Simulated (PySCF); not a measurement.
# NMR shielding calculation of C4F3N3S

System: C4F3N3S, SMILES N#Cc1nnc(C(F)(F)F)s1.
Method: GIAO PBE0/6-311G** NMR shielding, non-relativistic, gas phase (PySCF 2.14.0).

The geometry comes from this level: GFN2-xTB. It belongs to a series of runs on one base structure; here: PBE0/6-311G**; damp 0.2; aux def2-qzvpp-jkfit. Figures and captions count atoms from 1; the log counts them from 0 in places.

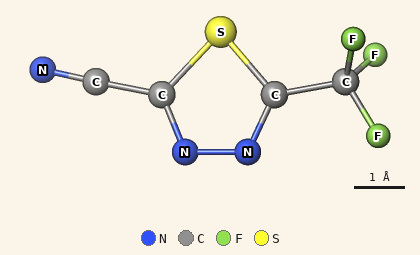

**Figure 1.** The input geometry (ball-and-stick view, seen at a tilt).

The input:
```
{"job": {"kind": "nmr", "xc": "PBE0", "basis": "6-311G**", "pop": true, "scf": {"damp": 0.2, "aux": "def2-qzvpp-jkfit"}}, "charge": 0, "multiplicity": 1}
N      4.057040    -1.163823     0.128860
C      2.994078    -0.760674    -0.002120
C      1.677919    -0.287164    -0.139244
N      1.305235     0.645424    -0.958651
N      0.032086     0.915873    -0.907344
C     -0.617251     0.203233    -0.048012
C     -2.088360     0.326037     0.198784
F     -2.343157     0.650020     1.475938
F     -2.656535     1.247995    -0.568124
F     -2.719676    -0.835737    -0.030736
S      0.364045    -0.938514     0.824686
```

The first line tells a small driver script what to run in PySCF; the rest is the geometry in Å.

Run as:
```bash
OMP_NUM_THREADS=1 python <driver script> task.json out
```

What the program printed:
```
damping 0.20 in the first 6 cycles
final grid: 124368 points
cycle   1  E = -1013.5213029240  dE =  2.464e+00  |g| = 1.058e+00  |ddm| = 3.639e+00
cycle   2  E = -1013.4114968256  dE =  1.098e-01  |g| = 1.295e+00  |ddm| = 1.692e+00
cycle   3  E = -1013.1184243237  dE =  2.931e-01  |g| = 1.748e+00  |ddm| = 2.050e+00
cycle   4  E = -1012.2795215875  dE =  8.389e-01  |g| = 2.517e+00  |ddm| = 4.604e+00
cycle   5  E = -1010.9953603101  dE =  1.284e+00  |g| = 3.530e+00  |ddm| = 5.384e+00
cycle   6  E = -995.8488133529  dE =  1.515e+01  |g| = 7.557e+00  |ddm| = 1.304e+01
cycle   7  E = -952.8498688989  dE =  4.300e+01  |g| = 1.206e+01  |ddm| = 3.622e+01
cycle   8  E = -1011.7352632536  dE = -5.889e+01  |g| = 2.720e+00  |ddm| = 3.693e+01
cycle   9  E = -1011.1526432343  dE =  5.826e-01  |g| = 3.139e+00  |ddm| = 4.861e+00
cycle  10  E = -1013.6677723909  dE = -2.515e+00  |g| = 5.123e-01  |ddm| = 3.440e+00
cycle  11  E = -1013.6815819285  dE = -1.381e-02  |g| = 4.757e-01  |ddm| = 7.269e-01
cycle  12  E = -1013.7237708477  dE = -4.219e-02  |g| = 1.032e-01  |ddm| = 3.783e-01
cycle  13  E = -1013.7255283844  dE = -1.758e-03  |g| = 5.161e-02  |ddm| = 1.216e-01
cycle  14  E = -1013.7261293056  dE = -6.009e-04  |g| = 1.299e-02  |ddm| = 5.062e-02
cycle  15  E = -1013.7261668475  dE = -3.754e-05  |g| = 3.159e-03  |ddm| = 1.214e-02
cycle  16  E = -1013.7261686745  dE = -1.827e-06  |g| = 1.442e-03  |ddm| = 2.864e-03
cycle  17  E = -1013.7261690460  dE = -3.714e-07  |g| = 2.194e-04  |ddm| = 1.110e-03
cycle  18  E = -1013.7261690599  dE = -1.394e-08  |g| = 1.146e-04  |ddm| = 3.555e-04
cycle  19  E = -1013.7261690622  dE = -2.332e-09  |g| = 5.956e-05  |ddm| = 1.124e-04
cycle  20  E = -1013.7261690629  dE = -6.689e-10  |g| = 2.428e-05  |ddm| = 6.384e-05
converged SCF energy = -1013.7261690629

GIAO shielding tensors (ppm)
atom      isotropic    diamagn.    paramagn.     s11        s22        s33       span
  0 N      -70.726     342.715    -413.441   -229.539   -203.364    220.726    450.265
  1 C       76.283     252.724    -176.441    -32.965    -30.995    292.809    325.774
  2 C       43.910     264.534    -220.624    -42.699     79.089     95.341    138.041
  3 N     -154.604     319.597    -474.201   -521.892    -99.223    157.304    679.197
  4 N     -137.631     321.817    -459.448   -471.730    -96.466    155.304    627.035
  5 C       26.522     268.183    -241.661    -40.027     41.850     77.742    117.770
  6 C       64.213     244.516    -180.303     50.771     66.037     75.829     25.058
  7 F      232.604     468.490    -235.885    155.974    215.702    326.137    170.163
  8 F      264.153     464.404    -200.251    192.393    259.922    340.142    147.749
  9 F      232.711     468.491    -235.780    156.175    215.621    326.337    170.162
 10 S      159.618    1054.684    -895.066   -104.042    164.194    418.702    522.745
```

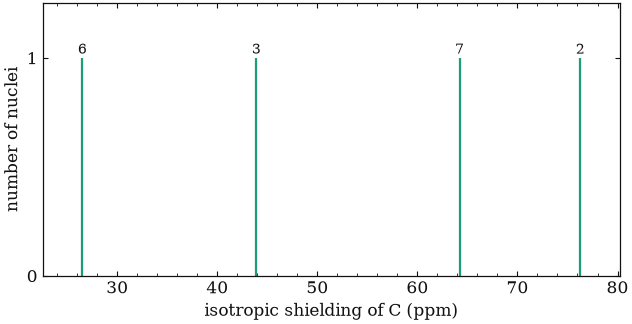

**Figure 2.** Isotropic shieldings of the carbon nuclei in this fixed geometry, labelled by atom number; shielding grows to the right, so chemical shift grows to the left. The least shielded is C6 (26.5 ppm), the most shielded C2 (76.3 ppm).

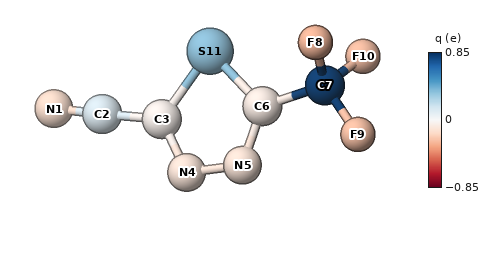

**Figure 3.** IAO charges, as the colour of each atom (ball-and-stick view, seen at a tilt; atoms are numbered from 1 in the order of the input). By element: N −0.17 to −0.12, C −0.07 to +0.81, F −0.27 to −0.25 and S +0.36 e.

Results in brief:

```tsv
quantity	value
outcome	converged
total energy	−1013.726169 hartree
HOMO	−8.86 eV
LUMO	−3.29 eV
dipole moment	2.51 D
isotropic shielding, N	−154.6 to −70.7 ppm
isotropic shielding, C	26.5 to 76.3 ppm
isotropic shielding, F	232.6 to 264.2 ppm
isotropic shielding, S	159.6 ppm
hardware	1 CPU thread, shared host
wall time	55 s
peak memory	0.77 GiB
```

Remarks:

Settings chosen away from the usual ones: PBE0/6-311G**; damp 0.2; aux def2-qzvpp-jkfit.

Hardware used: one thread of Intel Xeon at 2.6 GHz. The machine was shared with other jobs.
